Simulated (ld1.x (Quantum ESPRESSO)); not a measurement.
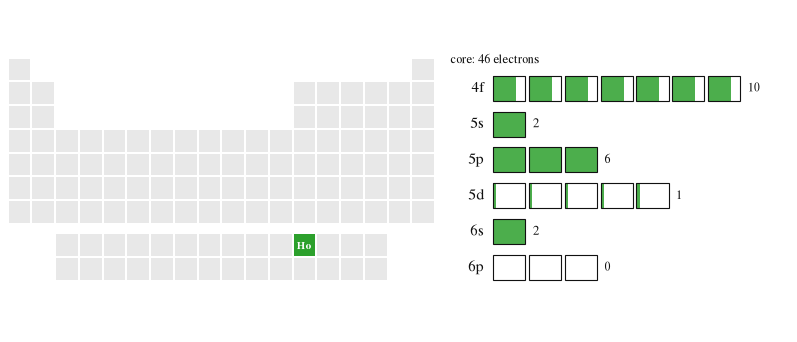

*Left, the place of holmium in the periodic table; right, the valence shells of the reference configuration: a box for each of the 2l + 1 orbitals, shaded by the share of the shell that is filled, with the electron count at the right.*

**Run report: Ho, pseudopotential generation**

Holmium (Ho, Z = 67), core [Kr] 4d10, reference valence 4f10 5s2 5p6 5d1 6s2 6p0, valence charge 21. Computed at this level: PAW potential, BLYP, scalar-relativistic, made with ld1.x (Quantum ESPRESSO) 7.5.

Input file:
```
 &input
   title='Ho', zed=67., rel=1, dft='BLYP', iswitch=3,
   config='[Xe] 4f10 5d1 6s2 6p0',
   nld=4, rlderiv=4.90, eminld=-6.0, emaxld=5.0, deld=0.02
 /
 &inputp
   pseudotype=3, lpaw=.true., tm=.true., lloc=-2, rcloc=1.24,
   nlcc=.true., new_core_ps=.true., rcore=0.70,
   which_augfun='BESSEL', rmatch_augfun=0.90,
   file_pseudopw='Ho.UPF', file_wfcaegen='ae.wfc', file_wfcncgen='nc.wfc', file_beta='beta', file_chi='chi', file_wfcusgen='us.wfc'
 /
8
5S  1  0   2.00   0.00  2.26  3.08  0.0
6S  2  0   2.00   0.00  2.26  3.08  0.0
5P  2  1   6.00   0.00  3.14  3.50  0.0
6P  3  1   0.00   0.00  3.14  3.50  0.0
5D  3  2   1.00   0.00  4.04  4.52  0.0
5D  3  2   0.00   2.05  4.04  4.52  0.0
4F  4  3  10.00   0.00  1.24  1.50  0.0
4F  4  3   0.00   0.45  1.24  1.50  0.0
 &test
   configts(1)='4f10 5s2 5p6 5d1 6s2 6p0'
 /
```

Input of the test run:
```
 &input
   title='Ho', zed=67., rel=1, dft='BLYP', iswitch=2,
   config='[Xe] 4f10 5d1 6s2 6p0'
 /
 &test
   file_pseudo='Ho.UPF', nconf=8,
   configts(1)='4f10 5s2 5p6 5d1 6s2 6p0',
   configts(2)='4f11 5s2 5p6 5d0 6s2 6p0',
   configts(3)='4f11 5s2 5p6 5d0 6s1 6p0',
   configts(4)='4f11 5s2 5p6 5d0 6s0 6p0',
   configts(5)='4f12 5s2 5p6 5d0 6s0 6p0',
   configts(6)='4f11 5s2 5p5 5d0 6s2 6p0',
   configts(7)='4f11 5s2 5p6 5d0 6s1.5 6p0',
   configts(8)='4f9 5s2 5p6 5d0 6s0 6p0'
 /
```

Hardware: 1 CPU thread, shared host.

Run as:
```bash
ld1.x < Ho.in > Ho.out
```

The program's output:
```
     Program LD1 v.7.5
     --------------------------- All-electron run ----------------------------

     Ho
     scalar relativistic calculation

     atomic number is 67.00
     dft =BLYP   lsd =0 sic =0 latt =0  beta=0.20 tr2=1.0E-14
     Exchange-correlation= BLYP
                           (   1   3   1   3   0   0   0)
     mesh =1265 r(mesh) =  99.01857 a.u. xmin = -7.00 dx = 0.01250
     1 Ry =  13.60569312 eV, c = 137.03599908

     n l     nl                  e(Ry)          e(Ha)          e(eV)
     1 0     1S 1( 2.00)     -4080.1819     -2040.0910    -55513.7033
     2 0     2S 1( 2.00)      -682.9022      -341.4511     -9291.3580
     2 1     2P 1( 6.00)      -605.0243      -302.5121     -8231.7747
     3 0     3S 1( 2.00)      -152.9527       -76.4763     -2081.0270
     3 1     3P 1( 6.00)      -129.1616       -64.5808     -1757.3331
     4 0     4S 1( 2.00)       -30.6231       -15.3115      -416.6482
     4 1     4P 1( 6.00)       -22.7851       -11.3925      -310.0066
     3 2     3D 1(10.00)       -98.9817       -49.4909     -1346.7151
     5 0     5S 1( 2.00)        -3.9820        -1.9910       -54.1775
     5 1     5P 1( 6.00)        -2.1239        -1.0619       -28.8969
     4 2     4D 1(10.00)       -12.2014        -6.1007      -166.0090
     4 3     4F 1(10.00)        -0.6691        -0.3346        -9.1042
     5 2     5D 1( 1.00)        -0.1513        -0.0757        -2.0588
     6 0     6S 1( 2.00)        -0.3089        -0.1544        -4.2024
     6 1     6P 1( 0.00)        -0.0881        -0.0440        -1.1986

     final scf error:  5.8E-15 reached in  24 iterations

     Etot =  -25234.083761 Ry,  -12617.041881 Ha, -343327.199894 eV

     Ekin =   27294.949245 Ry,   13647.474623 Ha,  371366.703236 eV
     Encl =  -61811.254954 Ry,  -30905.627477 Ha, -840984.966456 eV
     Eh   =    9823.657743 Ry,    4911.828871 Ha,  133657.672595 eV
     Exc  =    -541.435795 Ry,    -270.717897 Ha,   -7366.609270 eV

     normalization and overlap integrals

     s(1S/1S) =  1.000000  <r> =   0.0207  <r2> =    0.0006  r(max) =   0.0132
     s(2S/2S) =  1.000000  <r> =   0.0881  <r2> =    0.0092  r(max) =   0.0749
     s(2P/2P) =  1.000000  <r> =   0.0781  <r2> =    0.0074  r(max) =   0.0605
     s(3S/3S) =  1.000000  <r> =   0.2299  <r2> =    0.0604  r(max) =   0.2113
     s(3P/3P) =  1.000000  <r> =   0.2289  <r2> =    0.0607  r(max) =   0.2086
     s(4S/4S) =  1.000000  <r> =   0.5183  <r2> =    0.3032  r(max) =   0.4821
     s(4P/4P) =  1.000000  <r> =   0.5493  <r2> =    0.3433  r(max) =   0.5068
     s(3D/3D) =  1.000000  <r> =   0.2079  <r2> =    0.0507  r(max) =   0.1687
     s(5S/5S) =  1.000000  <r> =   1.2583  <r2> =    1.7828  r(max) =   1.1278
     s(5P/5P) =  1.000000  <r> =   1.4860  <r2> =    2.5151  r(max) =   1.2780
     s(4D/4D) =  1.000000  <r> =   0.5945  <r2> =    0.4101  r(max) =   0.5196
     s(4F/4F) =  1.000000  <r> =   0.7970  <r2> =    0.8423  r(max) =   0.5196
     s(5D/5D) =  1.000000  <r> =   2.8672  <r2> =   10.3881  r(max) =   1.9066
     s(6S/6S) =  1.000000  <r> =   3.8293  <r2> =   16.7500  r(max) =   3.2230
     s(6P/6P) =  1.000000  <r> =   5.6880  <r2> =   37.8238  r(max) =   4.5168

     ------------------------ End of All-electron run ------------------------

     --------------------- Generating PAW atomic setup --------------------

      Generating local potential from pseudized AE potential:
      Matching radius rcloc =   1.2400
      Enforcing V''(0)=0 (lloc=-2)

      Local pseudo, rcloc= 1.246 Estimated cut-off energy=    20.27 Ry

      Computing core charge for nlcc:

       r > 0.70 : true rho core
      Core charge pseudized with two Bessel functions
      Integrated core pseudo-charge :  27.33
      Wfc-us  5S rcutus= 3.066  Estimated cut-off energy=     6.45 Ry
      Wfc-us  6S rcutus= 3.066  Estimated cut-off energy=    13.04 Ry
      Wfc-us  5P rcutus= 3.474  Estimated cut-off energy=     7.54 Ry
      Wfc-us  6P rcutus= 3.474  Estimated cut-off energy=     5.87 Ry
      Wfc-us  5D rcutus= 4.574  Estimated cut-off energy=     5.63 Ry
      Wfc-us  5D rcutus= 4.574  Estimated cut-off energy=     8.93 Ry
      Wfc-us  4F rcutus= 1.485  Estimated cut-off energy=    72.79 Ry
      Wfc-us  4F rcutus= 1.485  Estimated cut-off energy=   117.46 Ry

     Required augmentation: BESSEL   radius:    0.900000
     Suggested rho cutoff for augmentation: 190.61 Ry

     Estimated PAW energy = -830.640526 Ryd

     The PAW screened D coefficients
    -1.70868     4.09369     0.00000     0.00000     0.00000     0.00000
     0.00000     0.00000
     4.09369     8.45170     0.00000     0.00000     0.00000     0.00000
     0.00000     0.00000
     0.00000     0.00000    -1.66320    -0.22761     0.00000     0.00000
     0.00000     0.00000
     0.00000     0.00000    -0.22761     0.09032     0.00000     0.00000
     0.00000     0.00000
     0.00000     0.00000     0.00000     0.00000    -0.15643     0.06019
     0.00000     0.00000
     0.00000     0.00000     0.00000     0.00000     0.06019     0.29761
     0.00000     0.00000
     0.00000     0.00000     0.00000     0.00000     0.00000     0.00000
    -2.07089    -1.48716
     0.00000     0.00000     0.00000     0.00000     0.00000     0.00000
    -1.48716    -2.19497

     The PAW descreened D coefficients (US)
    27.59358    -7.95793     0.00000     0.00000     0.00000     0.00000
     0.00000     0.00000
    -7.95793   -16.10977     0.00000     0.00000     0.00000     0.00000
     0.00000     0.00000
     0.00000     0.00000    33.11395     6.48419     0.00000     0.00000
     0.00000     0.00000
     0.00000     0.00000     6.48419    -0.09842     0.00000     0.00000
     0.00000     0.00000
     0.00000     0.00000     0.00000     0.00000    24.12732     8.96306
     0.00000     0.00000
     0.00000     0.00000     0.00000     0.00000     8.96306     0.31814
     0.00000     0.00000
     0.00000     0.00000     0.00000     0.00000     0.00000     0.00000
    21.90968     9.51961
     0.00000     0.00000     0.00000     0.00000     0.00000     0.00000
     9.51961     2.26884

     ------------------- End of pseudopotential generation -------------------

     --------------------------- All-electron run ----------------------------

     Ho
     scalar relativistic calculation

     atomic number is 67.00
     dft = SLA  LYP  B88  BLYP   lsd =0 sic =0 latt =0  beta=0.20 tr2=1.0E-14
     Exchange-correlation=  SLA  LYP  B88  BLYP
                           (   1   3   1   3   0   0   0)
     mesh =1265 r(mesh) =  99.01857 a.u. xmin = -7.00 dx = 0.01250
     1 Ry =  13.60569312 eV, c = 137.03599908

     n l     nl                  e(Ry)          e(Ha)          e(eV)
     1 0     1S 1( 2.00)     -4080.1819     -2040.0910    -55513.7033
     2 0     2S 1( 2.00)      -682.9022      -341.4511     -9291.3580
     2 1     2P 1( 6.00)      -605.0243      -302.5121     -8231.7747
     3 0     3S 1( 2.00)      -152.9527       -76.4763     -2081.0270
     3 1     3P 1( 6.00)      -129.1616       -64.5808     -1757.3331
     4 0     4S 1( 2.00)       -30.6231       -15.3115      -416.6482
     4 1     4P 1( 6.00)       -22.7851       -11.3925      -310.0066
     3 2     3D 1(10.00)       -98.9817       -49.4909     -1346.7151
     5 0     5S 1( 2.00)        -3.9820        -1.9910       -54.1775
     5 1     5P 1( 6.00)        -2.1239        -1.0619       -28.8969
     4 2     4D 1(10.00)       -12.2014        -6.1007      -166.0090
     4 3     4F 1(10.00)        -0.6691        -0.3346        -9.1042
     5 2     5D 1( 1.00)        -0.1513        -0.0757        -2.0588
     6 0     6S 1( 2.00)        -0.3089        -0.1544        -4.2024
     6 1     6P 1( 0.00)        -0.0881        -0.0440        -1.1986

     final scf error:  5.8E-15 reached in  24 iterations

     Etot =  -25234.083761 Ry,  -12617.041881 Ha, -343327.199894 eV

     Ekin =   27294.949245 Ry,   13647.474623 Ha,  371366.703236 eV
     Encl =  -61811.254954 Ry,  -30905.627477 Ha, -840984.966456 eV
     Eh   =    9823.657743 Ry,    4911.828871 Ha,  133657.672595 eV
     Exc  =    -541.435795 Ry,    -270.717897 Ha,   -7366.609270 eV

     normalization and overlap integrals

     s(1S/1S) =  1.000000  <r> =   0.0207  <r2> =    0.0006  r(max) =   0.0132
     s(2S/2S) =  1.000000  <r> =   0.0881  <r2> =    0.0092  r(max) =   0.0749
     s(2P/2P) =  1.000000  <r> =   0.0781  <r2> =    0.0074  r(max) =   0.0605
     s(3S/3S) =  1.000000  <r> =   0.2299  <r2> =    0.0604  r(max) =   0.2113
     s(3P/3P) =  1.000000  <r> =   0.2289  <r2> =    0.0607  r(max) =   0.2086
     s(4S/4S) =  1.000000  <r> =   0.5183  <r2> =    0.3032  r(max) =   0.4821
     s(4P/4P) =  1.000000  <r> =   0.5493  <r2> =    0.3433  r(max) =   0.5068
     s(3D/3D) =  1.000000  <r> =   0.2079  <r2> =    0.0507  r(max) =   0.1687
     s(5S/5S) =  1.000000  <r> =   1.2583  <r2> =    1.7828  r(max) =   1.1278
     s(5P/5P) =  1.000000  <r> =   1.4860  <r2> =    2.5151  r(max) =   1.2780
     s(4D/4D) =  1.000000  <r> =   0.5945  <r2> =    0.4101  r(max) =   0.5196
     s(4F/4F) =  1.000000  <r> =   0.7970  <r2> =    0.8423  r(max) =   0.5196
     s(5D/5D) =  1.000000  <r> =   2.8672  <r2> =   10.3881  r(max) =   1.9066
     s(6S/6S) =  1.000000  <r> =   3.8293  <r2> =   16.7500  r(max) =   3.2230
     s(6P/6P) =  1.000000  <r> =   5.6880  <r2> =   37.8238  r(max) =   4.5168

     ------------------------ End of All-electron run ------------------------

     Computing logarithmic derivative in   4.89922

       Warning: n=3, l=1 expected 1 nodes, found 0
       Setting wfc to zero for this iteration
       (This warning will only be printed once per wavefunction)

       Zero norm: self consistency problem; state:  6 (l=  1, j=0.0)
     Computing logarithmic derivative in   4.89922
     Computing the partial wave expansion
     R is outside the sphere for l=    0 j= 0.00
     R is outside the sphere for l=    0 j= 0.00
     R is outside the sphere for l=    1 j= 0.00
     R is outside the sphere for l=    1 j= 0.00
     R is outside the sphere for l=    2 j= 0.00
     R is outside the sphere for l=    2 j= 0.00
     R is outside the sphere for l=    3 j= 0.00
     R is outside the sphere for l=    3 j= 0.00

     ---------------------- Testing the pseudopotential ----------------------

     Ho
     scalar relativistic calculation

     atomic number is 67.00   valence charge is 21.00
     dft = SLA  LYP  B88  BLYP   lsd =0 sic =0 latt =0  beta=0.20 tr2=1.0E-14
     mesh =1265 r(mesh) =  99.01857 xmin = -7.00 dx = 0.01250

     n l     nl             e AE (Ry)        e PS (Ry)    De AE-PS (Ry)
     4 3     4F   1(10.00)       -0.66915       -0.66913       -0.00002
     1 0     5S   1( 2.00)       -3.98197       -3.98196       -0.00001
     2 1     5P   1( 6.00)       -2.12389       -2.12387       -0.00001
     3 2     5D   1( 1.00)       -0.15132       -0.15132       -0.00000
     2 0     6S   1( 2.00)       -0.30887       -0.30887       -0.00000
     3 1     6P   1( 0.00)       -0.08809       -0.08809        0.00000

     eps = 8.6E-15  iter = 10

     Etot =  -25234.083761 Ry,  -12617.041881 Ha, -343327.199894 eV
     Etotps =  -830.640523 Ry,    -415.320262 Ha,  -11301.440055 eV

     Ekin =     631.042360 Ry,     315.521180 Ha,    8585.768703 eV
     Encl =   -1238.920001 Ry,    -619.460001 Ha,  -16856.365342 eV
     Ehrt =     318.672928 Ry,     159.336464 Ha,    4335.766062 eV
     Ecxc =    -541.435810 Ry,    -270.717905 Ha,   -7366.609477 eV
     (Ecc =    -110.566048 Ry,     -55.283024 Ha,   -1504.327725 eV)

     ---------------------- End of pseudopotential test ----------------------
```

Output of the test run (extracts):
```
     ---------------------- Testing the pseudopotential ----------------------

     Ho
     scalar relativistic calculation

     atomic number is 67.00   valence charge is 21.00
     dft =SLA  LYP  B88  BLYP   lsd =0 sic =0 latt =0  beta=0.20 tr2=1.0E-14
     mesh =1265 r(mesh) =  99.01857 xmin = -7.00 dx = 0.01250

     n l     nl             e AE (Ry)        e PS (Ry)    De AE-PS (Ry)
     4 3     4F   1(10.00)       -0.66915       -0.66913       -0.00002
     1 0     5S   1( 2.00)       -3.98197       -3.98196       -0.00001
     2 1     5P   1( 6.00)       -2.12389       -2.12387       -0.00001
     3 2     5D   1( 1.00)       -0.15132       -0.15132       -0.00000
     2 0     6S   1( 2.00)       -0.30887       -0.30887       -0.00000
     3 1     6P   1( 0.00)       -0.08809       -0.08809        0.00000

     eps = 2.1E-15  iter = 11

     Etot =  -25234.083761 Ry,  -12617.041881 Ha, -343327.199892 eV
     Etotps =  -830.640524 Ry,    -415.320262 Ha,  -11301.440071 eV

     Ekin =     631.042361 Ry,     315.521180 Ha,    8585.768710 eV
     Encl =   -1238.920004 Ry,    -619.460002 Ha,  -16856.365372 eV
     Ehrt =     318.672928 Ry,     159.336464 Ha,    4335.766070 eV
     Ecxc =    -541.435810 Ry,    -270.717905 Ha,   -7366.609479 eV
     (Ecc =    -110.566048 Ry,     -55.283024 Ha,   -1504.327725 eV)

     ---------------------- End of pseudopotential test ----------------------
```

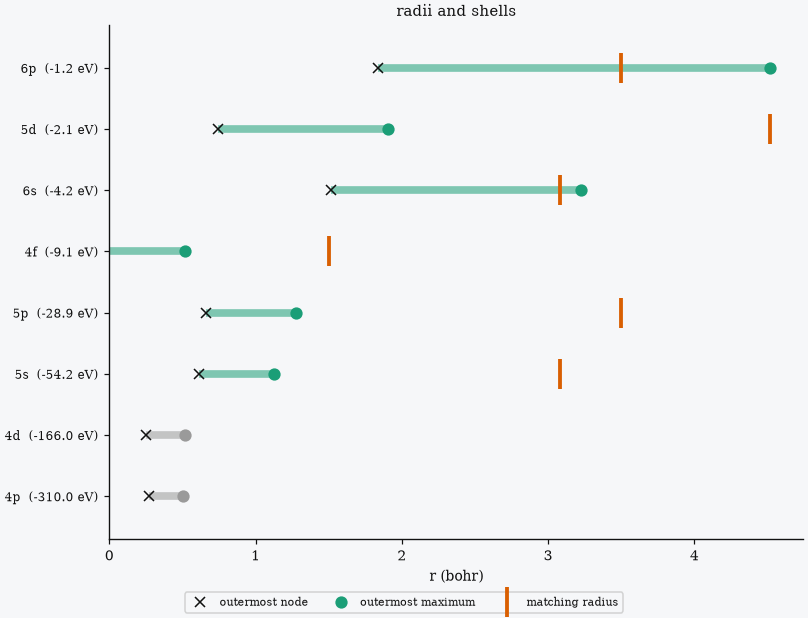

*Outer shells of the all-electron reference atom: each bar runs from the outermost node (or the nucleus) to the outermost maximum of u(r); the tick is the radius chosen for the pseudo-wave. Shells without a tick have no pseudo-wave of their own. Levels, nodes and maxima are from ld1.x, scalar-relativistic.*

- Radii against the shells: 5s: 3.08 bohr, outside the maximum; 5p: 3.50 bohr, outside the maximum; 4f: 1.50 bohr, outside the maximum; 6s: 3.08 bohr, between node and maximum; 5d: 4.52 bohr, outside the maximum; 6p: 3.50 bohr, between node and maximum. The s channel couldn't be tested for ghost states or cutoffs, since the overlap operator isn't positive definite there.

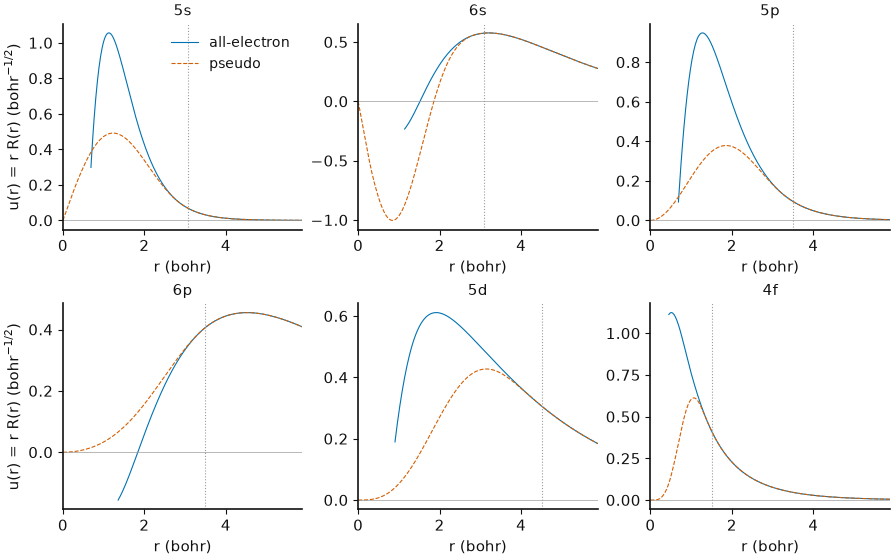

*Partial waves u(r) = r R(r), all-electron (solid) and pseudo (dashed). Dotted lines mark the matching radii. The innermost oscillations of some all-electron curves aren't drawn.*

Pseudo-waves: 5s has no node; 6s has a node at about 1.9 bohr; 5p has no node; 6p has no node; 5d has no node; 4f has no node. A node in 6s is allowed, since a lower shell of the same l is also in the valence. 6p has no node although a lower shell of the same l is in the valence; a PAW or ultrasoft set allows that, since orthogonality runs through the overlap operator, but ld1.x picks states by counting nodes and can then end on another state.

Key numbers:

- outcome: generated, but the overlap operator is not positive, so unusable; ld1.x warns of wrong node counts
- configuration tests: test run stopped at test 1 of 7 (negative rho)
- lowest eigenvalue of the overlap operator S in a Bessel basis (separate test): -0.081 (s channel); it is negative, so in a basis up to 400 Ry S is not positive definite
- range over which the phases arctan(r u′/u) at the test radius agree within 0.05 rad (a looser test near the poles than one of phase shifts): s: up to about 0.5 Ry; p: up to about 1.0 Ry; d: up to about 2.5 Ry; f: up to about 4.4 Ry
- wall time: 2.1 s

Notes:

The s channel couldn't be tested for ghost states or cutoffs, since the overlap operator isn't positive definite there. ld1.x warns that it found 0 nodes in place of 1 for 6p. It picks states by counting nodes, so it can end on another state than the one meant. The reference test prints no difference at all for 6p, which can mean that ld1.x kept the all-electron value without solving for the state; the Bessel test puts 6p at −0.0881 Ry against −0.0881 Ry.
